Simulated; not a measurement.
BFH$_{2}$O···H$_{2}$

Input

```
crystal:
  periodic: [false, false, false]
  atoms:
    - { symbol: B, position_ang: [0.0, 0.0, 0.0] }
    - { symbol: O, position_ang: [0.0, 0.0, 1.76] }
    - { symbol: H, position_ang: [-0.9095, -0.2814, 2.0971] }
    - { symbol: F, position_ang: [1.1431, 0.0, -0.66] }
    - { symbol: H, position_ang: [-1.0305, 0.0, -0.595] }
    - { symbol: H, position_ang: [0.0668, 1.4124, 0.4698] }
    - { symbol: H, position_ang: [0.0544, 1.1498, 1.3187] }
basis:
  gaussian: { orbitals: "6-31G*" }
hamiltonian:
  xc: hf
relax:
  f_tol: 0.15
  max_steps: 25
  restrain:
    - { distance: [0, 5], at: 2.39, k: 30.0 }
    - { distance: [6, 1], at: 2.21, k: 30.0 }
    - { distance: [0, 1], at: 1.41, k: 30.0 }
    - { distance: [6, 5], at: 0.66, k: 30.0 }
output:
  orbitals: {}
```

Run with:

```sh
dft run input.yaml --threads 1 --pin off --max-ram 2048MiB --backend cpu --events-out ev --progress --plain --runs-dir out
```

The fields are those of the run's last geometry, not of the input's.

Not at a stationary point (largest force 1.4 eV/Å).

All numbers below come from RHF/6-31G*.

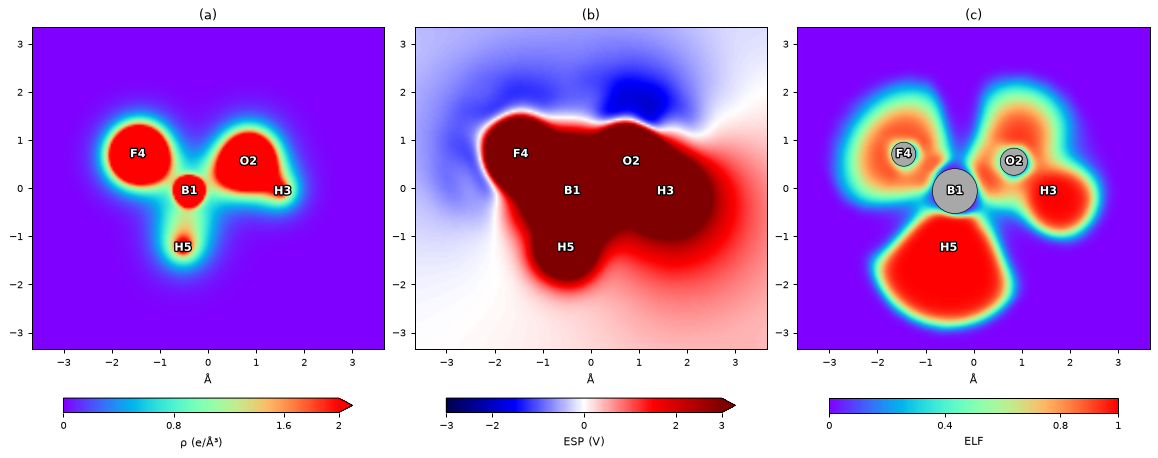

Figure 1. (a) total electron density; (b) molecular electrostatic potential; (c) electron localisation function on the plane of atoms O2, B1 and F4. Grey discs cover the atomic cores in the ELF map.

Question: Interpret the plot.

Answer: The section cuts through B, O, H and F sites. B–F (1.31 Å): ρ at the midpoint is about 2.3 e/Å³; the ELF peaks at about 0.85 between the atoms: a polar covalent bond. B–O (1.37 Å): ρ at the midpoint is about 2.1 e/Å³; the ELF peaks at about 0.90 between the atoms; a polar covalent bond. O–H (0.95 Å): ρ at the midpoint is about 3.8 e/Å³; the ELF climbs to about 1 towards the hydrogen, as it does in any bond to H: an ordinary covalent bond to hydrogen. B–H (1.19 Å): ρ at the midpoint is about 1.3 e/Å³; the ELF climbs to about 1 towards the hydrogen (an ordinary covalent bond to hydrogen). The ELF also peaks beside F4 and O2, away from the bonds: lone-pair regions. Outside the dense part of the complex the potential is most negative (−1.9 V) near O2.

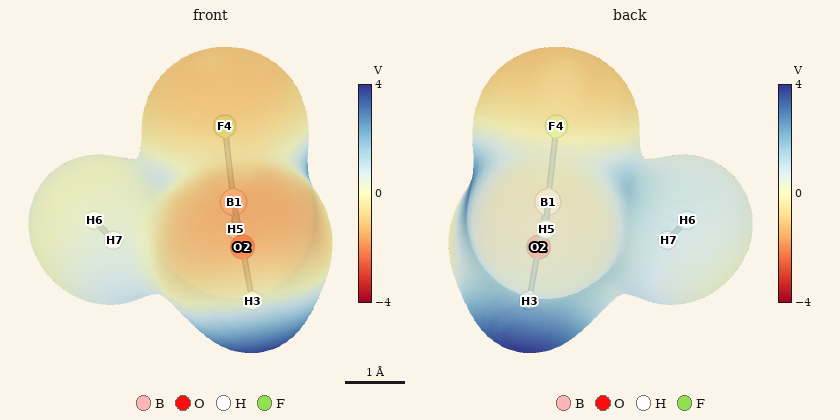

Figure 2. The electrostatic potential painted on the density surface at 0.004 e/bohr³, seen from the front and from behind; red is negative and blue positive.

Question: Describe the electrostatic potential map.

Answer: The most negative region (about −1.7 V) lies over O2, the most positive (about +3.9 V) over H3. O2 is a likely acceptor of a hydrogen bond.

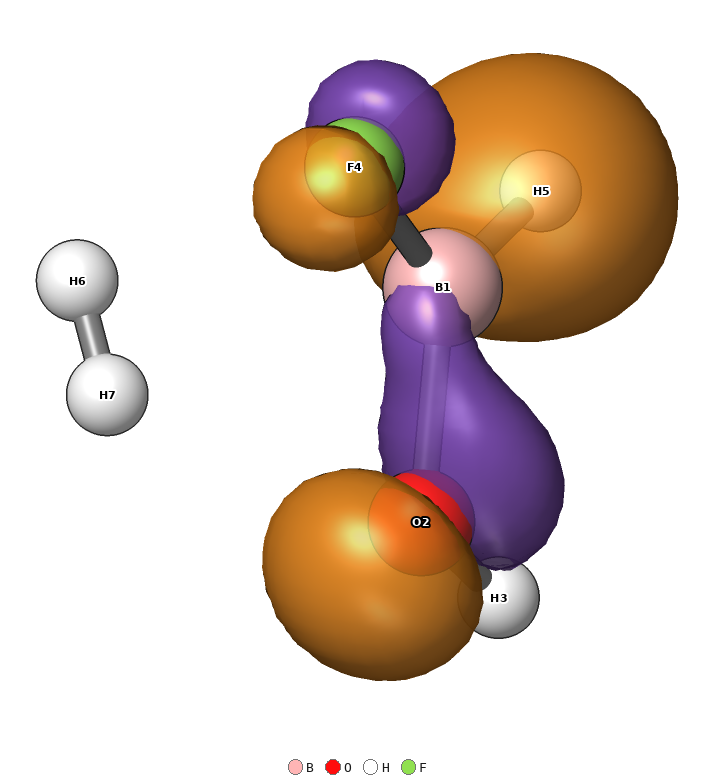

Figure 3. The HOMO at ±0.2 Å⁻³ᐟ² (orange and purple are the two phases), seen at an oblique angle.

Question: What is the character of this orbital?

Answer: By Hirshfeld shares it lies mainly on O2 (about 30 %), H5 (about 30 %), B1 (about 25 %) and F4 (about 10 %). Its energy is −13.90 eV.

Timing: the run behind this (7 atoms in its input) took 12 s of wall time on one thread of Arm Neoverse N1, with a peak memory of 0.11 GiB. The host was shared, so the time is rough. The program was a development build.
